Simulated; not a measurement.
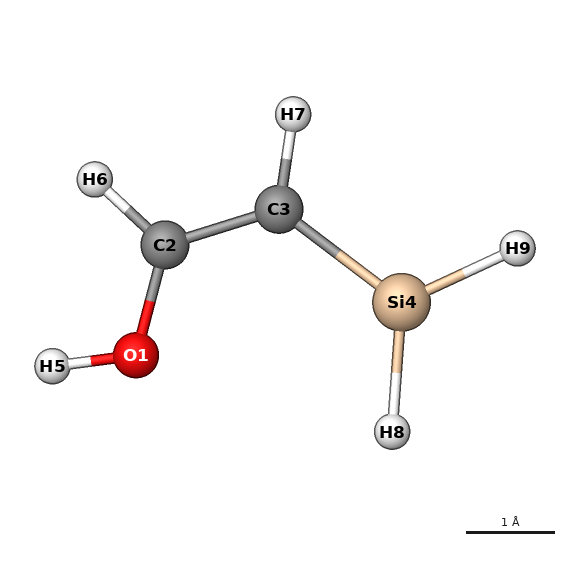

State: charge +1, singlet. The computed structure is the end point of a PBE-D4/def2-SVP optimisation. No frequency run is at hand to confirm it as a minimum.

Q: Describe the coordination of atom 2.

A: C2 has 3 neighbours (O1 at 1.31, C3 at 1.39, H6 at 1.11 Å); the arrangement is trigonal planar.

Q: Describe the coordination of atom 3.

A: C3 has 3 neighbours (C2 at 1.39, Si4 at 1.78, H7 at 1.10 Å); the arrangement is trigonal planar.

Q: What is the geometry at O1?

A: O1 has 2 neighbours (C2 at 1.31, H5 at 0.98 Å); the arrangement is bent.

Q: What is the geometry at Si4?

A: Si4 has 3 neighbours (C3 at 1.78, H8 at 1.49, H9 at 1.49 Å); the arrangement is trigonal planar.

Q: What is the dihedral angle O1–C2–C3–Si4?

A: 0° in size, that is syn (eclipsed).

Time and hardware: the run behind this (9 atoms in its input) needed 18 s (wall time) on 2 threads of Arm Neoverse V1. The host was shared, so the time is rough. The program was a development build.
